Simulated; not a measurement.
# Gate voltage at the highest density: 2H-VS2 monolayer

A layer charged from two gates alike needs a voltage that grows with the carrier density; the slope is e over the total capacitance.

**Method.** Plane waves with PAW datasets (the program's set soft_2), PBE-D3(BJ); isolated slab, charged sheets 4.5 Å from the outer atoms behind model barriers, atoms held, Fermi-Dirac smearing of 0.02585 eV. The voltage is that of the gates (their mean) against the layer's Fermi level, from the uncharged case, which has no gap over 0.05 eV.

| run | added electrons (10¹³ per cm²) | gate voltage (V) |
| --- | --- | --- |
| run 1 | −1.00 | −0.32 |
| run 2 | −2.00 | −0.65 |
| run 3 | −4.00 | −1.29 |
| run 4 | −7.00 | −2.27 |
| run 5 | −11.00 | ? |

**Question.** What value belongs in the row marked “?”, and how far can the other rows tell?

A least-squares line through the 4 rows shown has slope 0.3245 and intercept 0.0033; no row lies more than 0.01 V off it. The capacitance is 1.602/0.3245 = 4.94 µF/cm², against 3.94 µF/cm² for plates 4.5 Å apart in vacuum on both sides; it is the larger, as where the added charge has its centre outside the outer atoms (not examined here). At −11.00 it gives 0.3245 × (−11.00) + 0.0033 = −3.57 V, beyond the rows fitted. Rounding and scatter of the rows alone allow about ±0.012 V there.

The run itself gives −3.58 V: a miss of −0.01 V, or 0.3 % of the value. The line holds within the rounding of the rows.

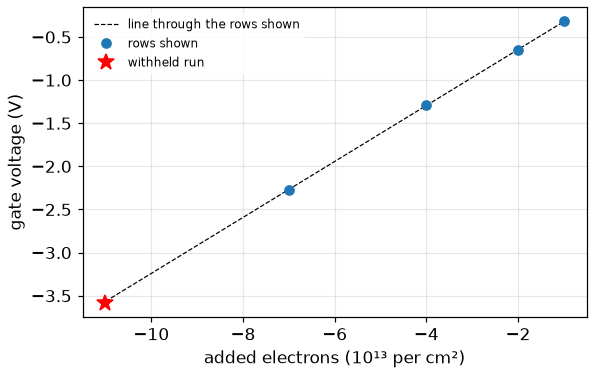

The fit and the withheld run.

**Limits.** The gates are model sheets, not atoms, and low densities sample few k-points.

Wall times in the study that this comes from, which may hold more runs than are used here (PBE-D3(BJ), spin-polarised, VS2, 3 atoms, cutoff 420 eV), all on 4 threads of Arm Neoverse V1, shared host:

| run | charge | k-mesh | wall time |
| --- | --- | --- | --- |
| cell relaxation | 0 | 12×12×1 | 37 s |
| SCF, bands and DOS | 0 | 54×54×1 | 2.3 min |
| SCF and bands | +0.00855 | 54×54×1 | 2.3 min |
| SCF and bands | +0.0171 | 54×54×1 | 2.3 min |
| SCF and bands | +0.034202 | 54×54×1 | 2.3 min |
| SCF and bands | +0.059852 | 54×54×1 | 2.3 min |
| SCF and bands | +0.094054 | 54×54×1 | 2.3 min |
| SCF, bands and DOS | -0.0171 | 54×54×1 | 2.3 min |
| SCF, bands and DOS | -0.051302 | 54×54×1 | 2.3 min |
| relaxation of atoms | -0.051302 | 18×18×1 | 26 s |
| relaxation of atoms | -0.0171 | 18×18×1 | 26 s |
